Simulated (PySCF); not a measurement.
**C4H9NSi (SMILES C#C[SiH2]N(C)C): density, localisation and related maps**

```yaml
atoms:
  - { symbol: C, position_ang: [3.2200, -0.7229, -0.3504] }
  - { symbol: C, position_ang: [2.2467, -0.0187, -0.3740] }
  - { symbol: Si, position_ang: [0.7700, 1.0968, -0.4242] }
  - { symbol: N, position_ang: [-0.5724, 0.0941, -0.0303] }
  - { symbol: C, position_ang: [-0.7094, -1.2392, -0.5591] }
  - { symbol: C, position_ang: [-1.8385, 0.6602, 0.3549] }
  - { symbol: H, position_ang: [4.0692, -1.3444, -0.3242] }
  - { symbol: H, position_ang: [0.8328, 2.1149, 0.6284] }
  - { symbol: H, position_ang: [0.7469, 1.7289, -1.7599] }
  - { symbol: H, position_ang: [-1.3081, -1.2547, -1.4792] }
  - { symbol: H, position_ang: [0.2737, -1.6503, -0.7745] }
  - { symbol: H, position_ang: [-1.2056, -1.8788, 0.1773] }
  - { symbol: H, position_ang: [-2.3313, 0.0085, 1.0829] }
  - { symbol: H, position_ang: [-2.5125, 0.7774, -0.5036] }
  - { symbol: H, position_ang: [-1.6858, 1.6362, 0.8082] }
```

Geometry: GFN2-xTB.

The calculation used PBE0/pcSseg-1, SCF density, gas phase, non-relativistic (PySCF 2.14.0).

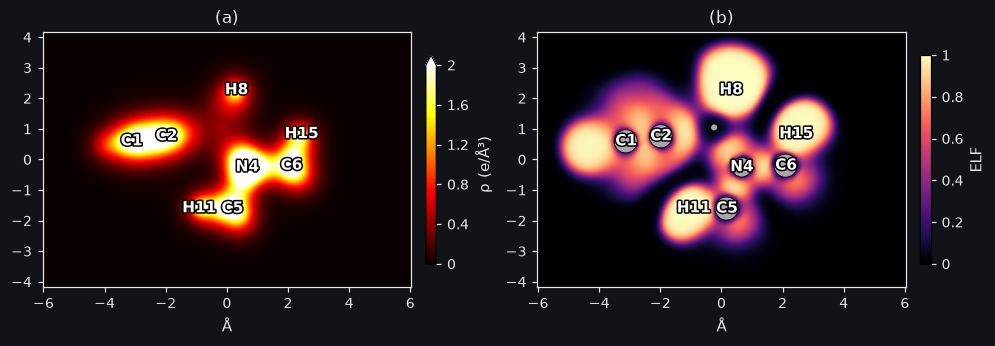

Figure 1. (a) total electron density; (b) ELF on the plane of atoms N4, C5 and H11. Grey discs cover the atomic cores in the ELF map.

> Describe what can be read from this map.

The section cuts through C, N and H sites.
C–C (1.20 Å): ρ is about 2.8 e/Å³ halfway; the ELF peaks at about 0.85 between the atoms; a short, multiple covalent bond.
C–N (1.44 Å): the density is about 1.9 e/Å³ at the midpoint; the ELF peaks at about 0.90 between the atoms (a covalent bond).

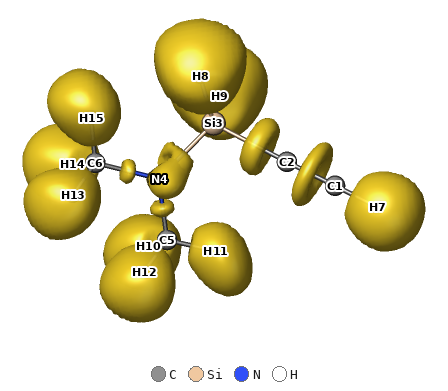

Figure 2. Isosurface of the ELF at 0.85 (yellow), seen across its widest extent. Core shells and regions of very low density are left out.

> Identify the bonds, lone pairs and shells in this picture.

The surface consists of one region between bonded C–C atoms (shared pairs), two regions between bonded C–N atoms (shared pairs), one region between bonded C–Si atoms (shared pairs), nine regions around hydrogen nuclei and one region on N in which the atom's valence shell and bonds are merged.

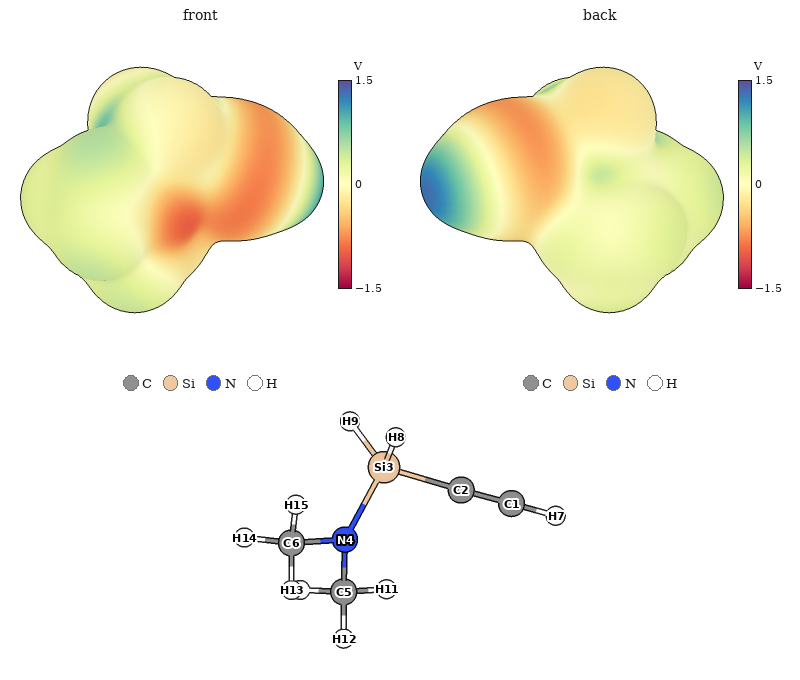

Figure 3. The electrostatic potential painted on the density surface at 0.001 e/bohr³, seen from the front and from behind; red is negative and blue positive. The bare structure is drawn below in the same view.

> Which sites attract a positive test charge, and which a negative one?

A positive charge is drawn to the negative regions and a negative charge to the positive ones. The most negative region (about −0.9 V) lies over N4, the most positive (about +1.3 V) over H7.

> What dipole moment does the calculation give?

Its dipole moment is 0.84 D.

The PBE0/pcSseg-1 NMR shielding run behind this (15 atoms in its input) needed 71 s of wall time on one thread of Intel Xeon at 2.5 GHz, with a peak memory of 0.72 GiB. The host was shared with other jobs, which can slow a run.
